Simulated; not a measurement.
**C4H2Cl2Ge (SMILES C#[C][Ge]([Cl])([Cl])[C]#C): density, localisation and related maps**

```xyz
9

C     0.6366   -2.5432    0.6770
C     0.4562   -1.5083    0.0903
Ge    0.1785    0.1062   -0.8281
Cl   -1.1737   -0.2307   -2.4388
Cl    2.0298    0.7702   -1.6460
C    -0.5167    1.4467    0.2886
C    -0.9618    2.3059    1.0038
H     0.7960   -3.4599    1.1979
H    -1.3563    3.0668    1.6382
```

Geometry: PBE0-D4/def2-TZVP.

Level of theory: RKS PBE0-D4/def2-TZVPP.

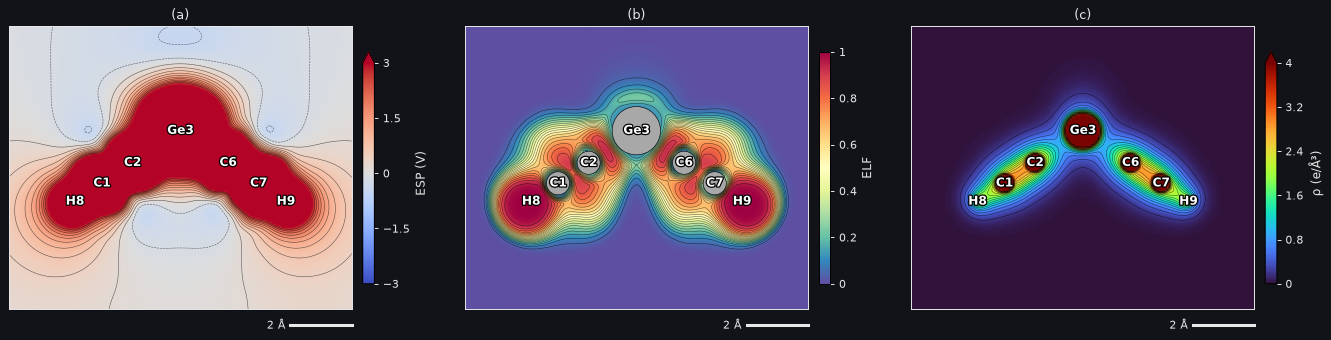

Figure 1. (a) molecular electrostatic potential; (b) ELF; (c) total electron density on the plane of atoms C2, Ge3 and C6. Grey discs cover the atomic cores in the ELF map.

Interpret the plot.

Answer. The plane passes through C, Ge and H nuclei. C–C (1.20 Å): the density is about 2.9 e/Å³ at the midpoint; the ELF peaks at about 0.85 between the atoms; a multiple bond. C–Ge (1.88 Å): ρ is about 0.96 e/Å³ halfway; the ELF peaks at about 0.95 in the valence shell of C, 0.7 Å from its nucleus, and is about 0.65 at the midpoint. C–H (1.07 Å): ρ at the midpoint is about 2.1 e/Å³; the ELF climbs to about 1 towards the hydrogen, as it does in any bond to H; a covalent bond by its length. In this plane, outside the dense part of the molecule, the potential is most negative (−0.5 V) near Cl4, which lies off the plane.

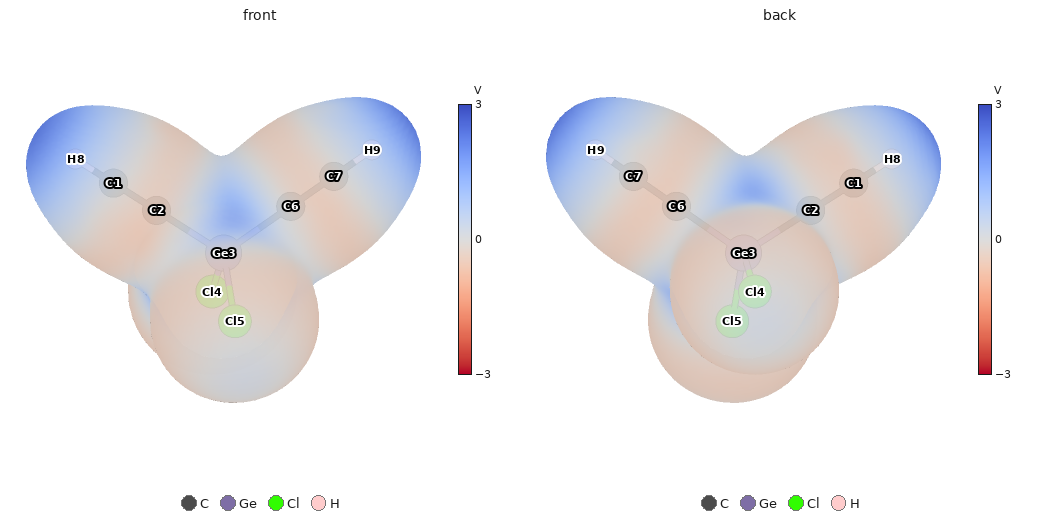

Figure 2. The molecular electrostatic potential painted on the density surface at 0.002 e/bohr³, seen from the front and from behind; red is negative and blue positive.

Where is the surface potential most negative and most positive?

Answer. The most negative region (about −0.5 V) lies over the C and Cl atoms, the most positive (about +2.2 V) over H8 and H9. Cl4 shows a σ-hole: about +0.2 V at the tip opposite its bond, against about −0.4 V on its flanks. Cl5 shows a σ-hole: about +0.2 V at the tip opposite its bond, against about −0.4 V on its flanks.

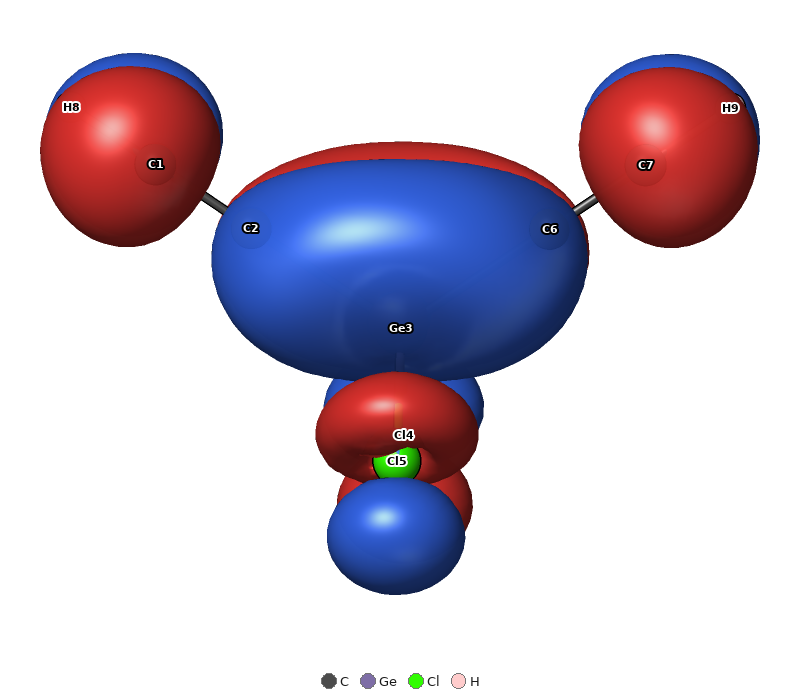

Figure 3. One frontier orbital at ±0.08 Å⁻³ᐟ² (red and blue are the two phases), seen across its widest extent.

Which orbital is it: HOMO or LUMO?

Answer. The LUMO, at −1.24 eV. By Hirshfeld shares it lies mainly on Ge3 (about 25 %), C1 (about 15 %), C7 (about 15 %), C2 (about 10 %), C6 (about 10 %), Cl4 (about 10 %) and Cl5 (about 10 %).

Cost: the PBE0-D4/def2-TZVPP single point behind this (9 atoms in its input) needed 6 s of wall time on 4 threads of Arm Neoverse V2. Launch command: `dft run in.yaml --threads 4 --pin off --events-out ev --progress --plain --max-ram 11315MiB`. The host was shared, and the program was a development build.
